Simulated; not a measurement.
Run report: GeH3OF, molecular dynamics (part 1 of 2)

GeH3OF, computed with RKS LDA/def2-TZVP.

One setting was made poor on purpose. It belongs to a series of runs on one base structure; here: dynamics from the last frame of an earlier run. Figures and captions count atoms from 1; the log counts them from 0 in places.

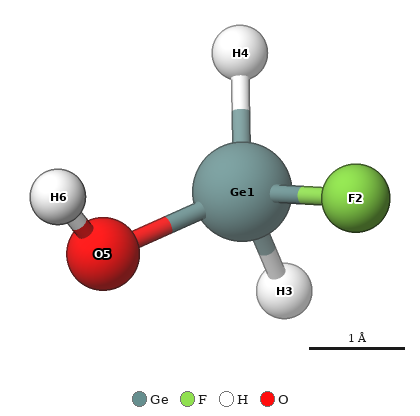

Fig. 1: The input geometry (ball-and-stick view, seen at a tilt; atoms are numbered from 1 in the order of the input). Sticks mark near contacts.

The input
```yaml
crystal:
  periodic: [false, false, false]
  atoms:
    - { symbol: Ge, position_ang: [0.040014, -0.008074, -0.00526] }
    - { symbol: F, position_ang: [0.143831, 0.092527, 1.719776] }
    - { symbol: H, position_ang: [1.497949, -0.0565, -0.485234] }
    - { symbol: H, position_ang: [-0.780745, 1.223563, -0.465826] }
    - { symbol: O, position_ang: [-0.601503, -1.606506, -0.361344] }
    - { symbol: H, position_ang: [-1.548423, -1.697065, -0.242999] }
basis:
  gaussian: { orbitals: def2-TZVP }
hamiltonian:
  xc: lda
md:
  timestep: 2.0
  n_steps: 40
  ensemble: nve
  temperature: 500.0
  initial_velocities: maxwell_boltzmann
  seed: 893286
```

Hardware: 4 threads of Arm Neoverse V1, 24 GiB of memory available, shared host.

Launched with:
```bash
dft run input.yaml --threads 4 --pin off --max-ram 5120MiB --backend cpu --events-out ev --progress --plain --runs-dir out
```

Output
```
Engine: dft, aarch64-unknown-linux-gnu
Functional definition: SPW92
  exchange = slater_x
  correlation = pw_c
797 factors; their error is unknown
mean field evaluation 1: about -61208.3306 eV, gradient 7.5e1 eV
mean field evaluation 2: about -61150.0751 eV, gradient 1.8e2 eV
mean field evaluation 4: about -61215.6013 eV, gradient 2.2e1 eV
mean field evaluation 8: about -61216.2703 eV, gradient 6.3e-2 eV
mean field evaluation 16: about -61216.2558 eV, gradient 1.2e-5 eV
mean field -61216.25579865 eV, -2249.6559067319 hartree, gradient 1.2e-5 eV, S^2 0.000000; 0 other end points of the search recorded, 0 dependent functions left out
the calculation of the forces begins
reference -61216.25582762 eV, -2249.6559077967 hartree; 26, 26 occupied and 102, 102 virtual orbitals, 797 factors
md step     0: t =     0.00 fs  T =   500.0 K  F+E_penalty+E_count = -61216.25579865 eV  E_kin = 0.258520 eV  conserved = -61215.99727865 eV  (27 SCF iters)
these checks for a lower state are left out or cut short: starts, cluster_reference, orbital_swaps, neighbouring_geometries, increment
797 factors; their error is unknown
mean field -61216.07641715 eV, -2249.6493145834 hartree, gradient 1.3e-5 eV, S^2 0.000000; 0 other end points of the search recorded, 0 dependent functions left out
[... from here on the field's lines of each further geometry are left out, up to the last ...]
md step     1: t =     2.00 fs  T =   352.3 K  F+E_penalty+E_count = -61216.07641715 eV  E_kin = 0.182130 eV  conserved = -61215.89428757 eV  (30 SCF iters)
md step     2: t =     4.00 fs  T =   399.4 K  F+E_penalty+E_count = -61216.11614290 eV  E_kin = 0.206491 eV  conserved = -61215.90965158 eV  (30 SCF iters)
md step     3: t =     6.00 fs  T =   205.4 K  F+E_penalty+E_count = -61215.98519365 eV  E_kin = 0.106195 eV  conserved = -61215.87899833 eV  (30 SCF iters)
md step     4: t =     8.00 fs  T =   361.6 K  F+E_penalty+E_count = -61216.14537598 eV  E_kin = 0.186949 eV  conserved = -61215.95842686 eV  (30 SCF iters)
md step     5: t =    10.00 fs  T =   109.2 K  F+E_penalty+E_count = -61215.83131585 eV  E_kin = 0.056438 eV  conserved = -61215.77487753 eV  (29 SCF iters)
md step     6: t =    12.00 fs  T =   348.0 K  F+E_penalty+E_count = -61215.97420685 eV  E_kin = 0.179911 eV  conserved = -61215.79429573 eV  (30 SCF iters)
md step     7: t =    14.00 fs  T =   166.7 K  F+E_penalty+E_count = -61215.83891814 eV  E_kin = 0.086198 eV  conserved = -61215.75272051 eV  (30 SCF iters)
md step     8: t =    16.00 fs  T =   617.9 K  F+E_penalty+E_count = -61216.18373916 eV  E_kin = 0.319474 eV  conserved = -61215.86426533 eV  (30 SCF iters)
md step     9: t =    18.00 fs  T =   337.6 K  F+E_penalty+E_count = -61215.66824777 eV  E_kin = 0.174533 eV  conserved = -61215.49371508 eV  (31 SCF iters)
md step    10: t =    20.00 fs  T =   986.4 K  F+E_penalty+E_count = -61215.90868300 eV  E_kin = 0.510009 eV  conserved = -61215.39867418 eV  (36 SCF iters)
md step    11: t =    22.00 fs  T =   361.1 K  F+E_penalty+E_count = -61215.52577388 eV  E_kin = 0.186692 eV  conserved = -61215.33908139 eV  (29 SCF iters)
md step    12: t =    24.00 fs  T =  1243.5 K  F+E_penalty+E_count = -61216.10430029 eV  E_kin = 0.642938 eV  conserved = -61215.46136235 eV  (30 SCF iters)
md step    13: t =    26.00 fs  T =   367.6 K  F+E_penalty+E_count = -61215.04455355 eV  E_kin = 0.190082 eV  conserved = -61214.85447161 eV  (37 SCF iters)
md step    14: t =    28.00 fs  T =  2208.6 K  F+E_penalty+E_count = -61215.38323242 eV  E_kin = 1.141922 eV  conserved = -61214.24131064 eV  (35 SCF iters)
md step    15: t =    30.00 fs  T =   272.6 K  F+E_penalty+E_count = -61214.33849119 eV  E_kin = 0.140921 eV  conserved = -61214.19756978 eV  (30 SCF iters)
md step    16: t =    32.00 fs  T =   826.7 K  F+E_penalty+E_count = -61214.62217008 eV  E_kin = 0.427453 eV  conserved = -61214.19471695 eV  (30 SCF iters)
md step    17: t =    34.00 fs  T =  2828.0 K  F+E_penalty+E_count = -61215.99669289 eV  E_kin = 1.462190 eV  conserved = -61214.53450258 eV  (29 SCF iters)
md step    18: t =    36.00 fs  T = 12677.0 K  F+E_penalty+E_count = -61210.23553361 eV  E_kin = 6.554520 eV  conserved = -61203.68101362 eV  (36 SCF iters)
md step    19: t =    38.00 fs  T = 76595.7 K  F+E_penalty+E_count = -61210.31748766 eV  E_kin = 39.603050 eV  conserved = -61170.71443793 eV  (82 SCF iters)
md step    20: t =    40.00 fs  T = 73326.5 K  F+E_penalty+E_count = -61209.16758081 eV  E_kin = 37.912741 eV  conserved = -61171.25483978 eV  (45 SCF iters)
md step    21: t =    42.00 fs  T = 73096.0 K  F+E_penalty+E_count = -61209.09193846 eV  E_kin = 37.793571 eV  conserved = -61171.29836762 eV  (42 SCF iters)
md step    22: t =    44.00 fs  T = 73146.6 K  F+E_penalty+E_count = -61209.12603878 eV  E_kin = 37.819693 eV  conserved = -61171.30634560 eV  (45 SCF iters)
md step    23: t =    46.00 fs  T = 73156.0 K  F+E_penalty+E_count = -61209.13089533 eV  E_kin = 37.824558 eV  conserved = -61171.30633737 eV  (45 SCF iters)
md step    24: t =    48.00 fs  T = 73089.5 K  F+E_penalty+E_count = -61209.09405157 eV  E_kin = 37.790190 eV  conserved = -61171.30386165 eV  (45 SCF iters)
md step    25: t =    50.00 fs  T = 73005.2 K  F+E_penalty+E_count = -61209.04958874 eV  E_kin = 37.746633 eV  conserved = -61171.30295544 eV  (43 SCF iters)
md step    26: t =    52.00 fs  T = 72933.5 K  F+E_penalty+E_count = -61209.01352892 eV  E_kin = 37.709514 eV  conserved = -61171.30401456 eV  (43 SCF iters)
md step    27: t =    54.00 fs  T = 72847.7 K  F+E_penalty+E_count = -61208.97134710 eV  E_kin = 37.665190 eV  conserved = -61171.30615737 eV  (36 SCF iters)
md step    28: t =    56.00 fs  T = 72700.7 K  F+E_penalty+E_count = -61208.89511056 eV  E_kin = 37.589165 eV  conserved = -61171.30594519 eV  (36 SCF iters)
md step    29: t =    58.00 fs  T = 72513.4 K  F+E_penalty+E_count = -61208.79415682 eV  E_kin = 37.492339 eV  conserved = -61171.30181824 eV  (34 SCF iters)
md step    30: t =    60.00 fs  T = 72383.6 K  F+E_penalty+E_count = -61208.72657823 eV  E_kin = 37.425208 eV  conserved = -61171.30136974 eV  (33 SCF iters)
md step    31: t =    62.00 fs  T = 72326.8 K  F+E_penalty+E_count = -61208.70074532 eV  E_kin = 37.395873 eV  conserved = -61171.30487218 eV  (35 SCF iters)
md step    32: t =    64.00 fs  T = 72270.6 K  F+E_penalty+E_count = -61208.67173281 eV  E_kin = 37.366777 eV  conserved = -61171.30495553 eV  (115 SCF iters)
md step    33: t =    66.00 fs  T = 72206.6 K  F+E_penalty+E_count = -61208.63657235 eV  E_kin = 37.333719 eV  conserved = -61171.30285313 eV  (35 SCF iters)
md step    34: t =    68.00 fs  T = 72188.3 K  F+E_penalty+E_count = -61208.62619053 eV  E_kin = 37.324263 eV  conserved = -61171.30192744 eV  (36 SCF iters)
md step    35: t =    70.00 fs  T = 72242.6 K  F+E_penalty+E_count = -61208.65547348 eV  E_kin = 37.352312 eV  conserved = -61171.30316151 eV  (35 SCF iters)
md step    36: t =    72.00 fs  T = 72336.4 K  F+E_penalty+E_count = -61208.70619196 eV  E_kin = 37.400787 eV  conserved = -61171.30540503 eV  (35 SCF iters)
md step    37: t =    74.00 fs  T = 72411.3 K  F+E_penalty+E_count = -61208.74524618 eV  E_kin = 37.439534 eV  conserved = -61171.30571205 eV  (35 SCF iters)
md step    38: t =    76.00 fs  T = 72461.6 K  F+E_penalty+E_count = -61208.76814074 eV  E_kin = 37.465547 eV  conserved = -61171.30259335 eV  (36 SCF iters)
md step    39: t =    78.00 fs  T = 72543.1 K  F+E_penalty+E_count = -61208.81067947 eV  E_kin = 37.507701 eV  conserved = -61171.30297834 eV  (36 SCF iters)
the calculation of the forces begins
reference -61208.86469062 eV, -2249.3842885217 hartree; 26, 26 occupied and 102, 102 virtual orbitals, 797 factors
797 factors; their error is unknown
mean field evaluation 384: about -61208.0624 eV, gradient 8.4e0 eV
mean field evaluation 416: about -61206.9241 eV, gradient 1.7e1 eV
mean field -61208.86464820 eV, -2249.3842869629 hartree, gradient 2.5e-5 eV, S^2 0.000000; 4 other end points of the search recorded, 0 dependent functions left out
the calculation of the forces begins
reference -61208.86469062 eV, -2249.3842885217 hartree; 26, 26 occupied and 102, 102 virtual orbitals, 797 factors
md step    40: t =    80.00 fs  T = 72639.7 K  F+E_penalty+E_count = -61208.86464820 eV  E_kin = 37.557645 eV  conserved = -61171.30700322 eV  (215 SCF iters)
```

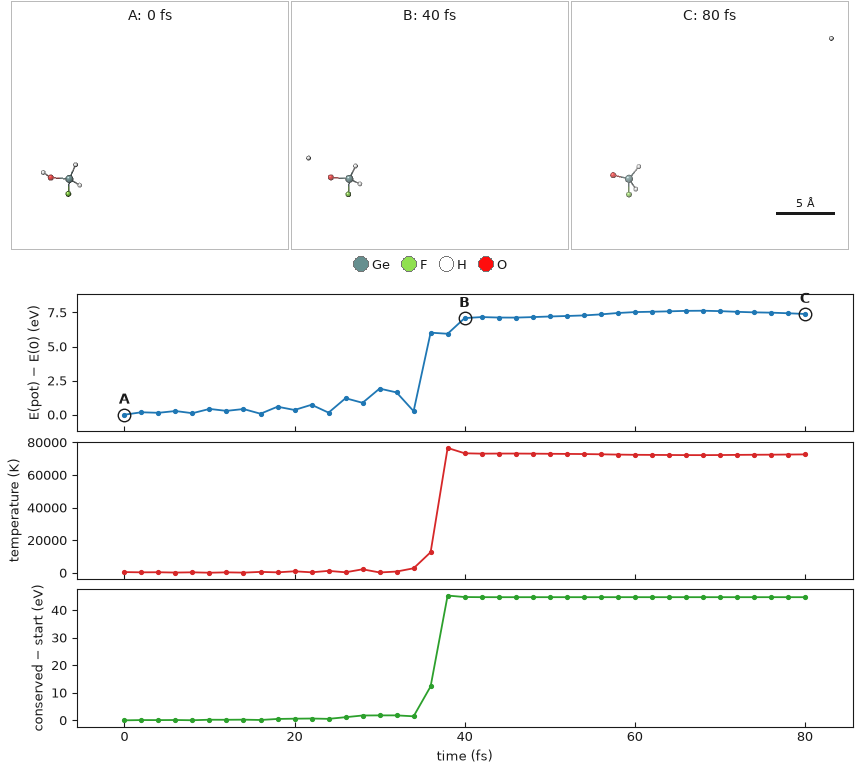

Fig. 2: Frames of the molecular dynamics (ball-and-stick, seen at an oblique angle) above the curves, on which the letters mark them. The trajectory kept here has 41 frames over 80 fs. The temperature starts at 500 K, ranges from 109 to 76596 K and averages 72658 K over the second half. The potential energy ends 7.391 eV above its first value. The conserved quantity stays within 45 eV. After an unweighted best fit of the last frame on the first, the root-mean-square displacement is 13.25 Å, and H6 has moved furthest (29.35 Å).

```
Total energy: -61208.86469062 eV, -2249.3842885217 hartree
Atom 0 at     0.118484    -0.154068    -0.059146 Å, force     1.284129    -0.102045     0.862141 eV/Å
Atom 1 at     0.095522     0.133102     1.739904 Å, force     0.002558    -0.634397    -1.505286 eV/Å
Atom 2 at     1.103354     1.046968    -0.338564 Å, force    -0.183895     0.176060    -0.230551 eV/Å
Atom 3 at    -1.403024    -0.082674    -0.376898 Å, force     0.337239    -0.159589    -0.080558 eV/Å
Atom 4 at     1.315778    -1.188077    -0.839422 Å, force    -1.440063     0.719978     0.954260 eV/Å
Atom 5 at   -35.706199     1.619034    10.612752 Å, force     0.000031    -0.000007    -0.000006 eV/Å
Dipole moment:    -2.771888     0.364217     0.440353 e Å
```

Trajectory as extended XYZ (Å, eV, eV/Å), 31 of the 41 frames kept, from step=0 to step=40
```
6
Properties=species:S:1:pos:R:3:forces:R:3 step=0 time_fs=0.0 energy=-61216.25580 temperature=500.0
Ge    0.0400   -0.0081   -0.0053    0.4067  -0.0580  -0.0934
F     0.1438    0.0925    1.7198   -0.1308   0.0931   0.1649
H     1.4979   -0.0565   -0.4852   -0.0679  -0.0110  -0.0634
H    -0.7807    1.2236   -0.4658   -0.1028  -0.2589   0.0617
O    -0.6015   -1.6065   -0.3613    0.6212   0.2790  -0.1889
H    -1.5484   -1.6971   -0.2430   -0.7263  -0.0442   0.1192
6
Properties=species:S:1:pos:R:3:forces:R:3 step=1 time_fs=2.0 energy=-61216.07642 temperature=352.3
Ge    0.0386   -0.0074   -0.0015    1.3936  -0.2630  -0.8444
F     0.1423    0.0870    1.7045   -0.1120   0.1703   0.6746
H     1.5367   -0.0971   -0.5111   -0.7475   0.1268   0.2003
H    -0.7832    1.1930   -0.4957   -0.1868  -0.0502   0.0465
O    -0.5991   -1.6013   -0.3568    4.2337   0.4483  -0.6513
H    -1.4900   -1.6532   -0.2397   -4.5810  -0.4322   0.5744
6
Properties=species:S:1:pos:R:3:forces:R:3 step=3 time_fs=6.0 energy=-61215.98519 temperature=205.4
Ge    0.0381   -0.0065    0.0042    1.5717  -0.1618  -1.8709
F     0.1387    0.0773    1.6793   -0.0473   0.3433   1.7213
H     1.5212   -0.1595   -0.5356   -0.6677   0.3094   0.2598
H    -0.8114    1.1336   -0.5504   -0.1956   0.2023   0.0875
O    -0.5804   -1.5895   -0.3505   -3.9504  -0.5664   0.2831
H    -1.6388   -1.6008   -0.2012    3.2893  -0.1268  -0.4808
6
Properties=species:S:1:pos:R:3:forces:R:3 step=4 time_fs=8.0 energy=-61216.14538 temperature=361.6
Ge    0.0391   -0.0062    0.0057    0.9304   0.0021  -2.1165
F     0.1367    0.0734    1.6715   -0.0300   0.3911   2.0708
H     1.4699   -0.1742   -0.5320    0.0211   0.3217   0.0422
H    -0.8375    1.1146   -0.5735   -0.0784   0.1075   0.1880
O    -0.5839   -1.5854   -0.3465   -0.6380  -0.4897  -0.1428
H    -1.5447   -1.5807   -0.2064   -0.2050  -0.3328  -0.0415
6
Properties=species:S:1:pos:R:3:forces:R:3 step=5 time_fs=10.0 energy=-61215.83132 temperature=109.2
Ge    0.0407   -0.0059    0.0061    0.0133   0.1988  -2.0954
F     0.1346    0.0703    1.6678   -0.0159   0.4175   2.2305
H     1.4195   -0.1766   -0.5267    0.8835   0.2752  -0.2624
H    -0.8665    1.0997   -0.5895    0.0649  -0.0149   0.2928
O    -0.5889   -1.5824   -0.3428    5.4629  -0.4536  -0.9971
H    -1.4584   -1.5732   -0.2132   -6.4087  -0.4229   0.8316
6
Properties=species:S:1:pos:R:3:forces:R:3 step=7 time_fs=14.0 energy=-61215.83892 temperature=166.7
Ge    0.0435   -0.0049    0.0037   -0.1936   0.2922  -1.8619
F     0.1305    0.0667    1.6741    0.0367   0.4325   1.9354
H     1.4329   -0.1512   -0.5508    0.5998   0.2670  -0.1367
H    -0.9128    1.0678   -0.5859    0.1933   0.0462   0.3128
O    -0.5813   -1.5808   -0.3398   -4.6812  -1.0029   0.3420
H    -1.6711   -1.5990   -0.1799    4.0451  -0.0349  -0.5916
6
Properties=species:S:1:pos:R:3:forces:R:3 step=8 time_fs=16.0 energy=-61216.18374 temperature=617.9
Ge    0.0446   -0.0041    0.0009    0.6062  -0.0762  -1.7028
F     0.1285    0.0662    1.6833    0.0503   0.3802   1.4729
H     1.4858   -0.1238   -0.5753   -0.3037   0.2843   0.2088
H    -0.9252    1.0531   -0.5656    0.1096   0.1660   0.2173
O    -0.5930   -1.5834   -0.3372   -1.1343  -0.6504  -0.0825
H    -1.5698   -1.6174   -0.1944    0.6718  -0.1039  -0.1138
```

The LDA/def2-TZVP dynamics run behind this (6 atoms in its input) needed 26 s of wall time on 4 threads of Arm Neoverse V1. The machine was shared with other jobs. The program was a development build.
